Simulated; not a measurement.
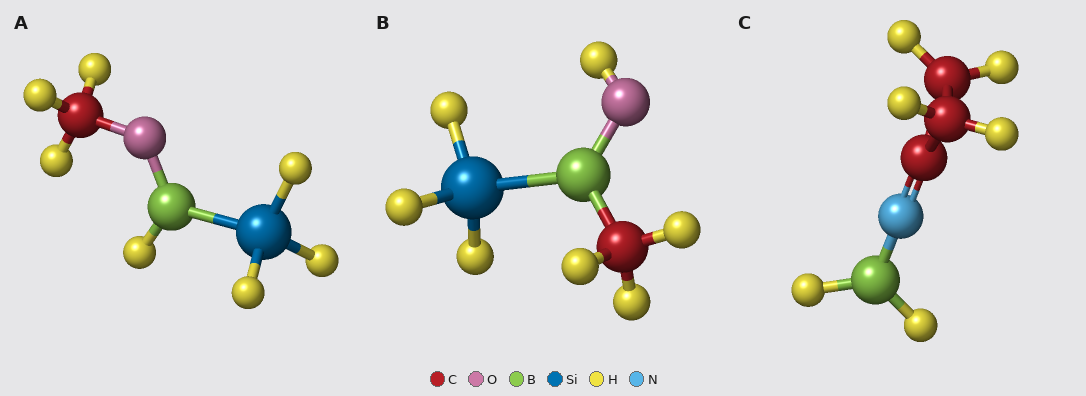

Simulated data, not a measurement (program: the program).

**Which panel belongs to which SMILES?**
(1) CB(O)[SiH3]
(2) BN=C1CC1
(3) COB[SiH3]

A is (3), B is (1), C is (2).

Cost: 3 timed runs behind this (inputs of 11 atoms) took 31 to 63 s of wall time each, on 2 threads of Intel Xeon Platinum 8259CL or Intel Xeon Platinum 8488C. The hosts were shared, and the program was a development build.
